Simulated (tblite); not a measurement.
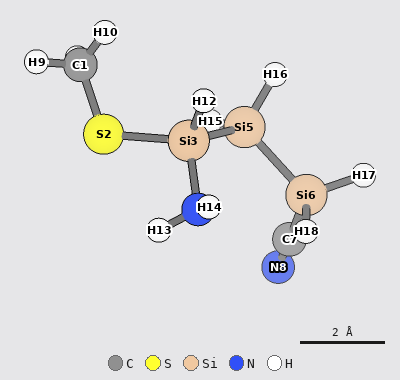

This is the input geometry for a relaxation of C2H10N2SSi3. A ball-and-stick model, seen from a free direction.

Level of theory: tblite 0.8.0, GFN2-xTB geometry optimisation, gas phase.

```xyz
18

C    -3.4497   -0.4285    0.7389
S    -2.1026    0.7181    1.0082
Si   -0.6394    0.7513   -0.5451
N     0.3482    2.2366   -0.2975
Si    0.6361   -1.0659   -0.4764
Si    2.8061   -0.5744   -0.4679
C     3.5424   -0.8558    1.1712
N     3.9989   -1.0496    2.2279
H    -4.3835    0.0583    1.1322
H    -3.6230   -0.6947   -0.3075
H    -3.3074   -1.3221    1.3703
H    -1.2470    0.8355   -1.8771
H    -0.0358    2.7373    0.5661
H     0.2273    2.8819   -1.1006
H     0.2616   -1.8356    0.7073
H     0.3592   -1.8933   -1.6683
H     3.5917   -1.3433   -1.4384
H     3.0081    0.8505   -0.7549
```

> What does the optimiser find from here?

The energy falls by 16.1 kcal/mol in 122 geometry steps. The atom that moves furthest after the best rigid fit is H11 (0.96 Å). By element the largest moves are H 0.96 Å, S 0.38 Å, Si 0.28 Å, C 0.25 Å, N 0.21 Å. Some distances before and after: Si3–Si5 2.221 → 2.320 Å, Si3–N4 1.801 → 1.719 Å, N4–H13 1.070 → 1.007 Å, Si6–C7 1.819 → 1.866 Å. Bond angles that change, for instance: C1–S2–Si3 114.6° → 98.7°, Si3–N4–H13 107.5° → 118.9°, Si3–N4–H14 110.0° → 119.9°. Among other motions, groups turn about C1–S2 by about 40°. The run took 2.4 s on 1 thread of Arm Neoverse N1 (shared host).

The structure at the end:

```xyz
18

C    -3.2120   -0.4994    0.7024
S    -2.3038    1.0395    1.0241
Si   -0.8650    0.9106   -0.5766
N     0.1423    2.2684   -0.2672
Si    0.4625   -0.9877   -0.4411
Si    2.7533   -0.6070   -0.4547
C     3.4666   -0.8847    1.2473
N     3.8764   -1.0667    2.3021
H    -3.9943   -0.5668    1.4512
H    -3.6519   -0.4678   -0.2901
H    -2.5409   -1.3493    0.7911
H    -1.6826    1.0107   -1.8010
H    -0.2524    3.0721    0.1938
H     0.8157    2.5591   -0.9548
H     0.1189   -1.8251    0.7212
H     0.1464   -1.8589   -1.5905
H     3.5539   -1.5088   -1.2926
H     3.1579    0.7683   -0.7763
```

After the run, drawn alike:

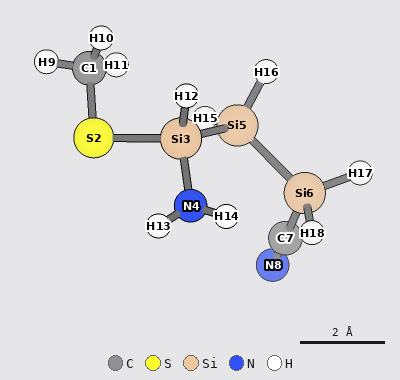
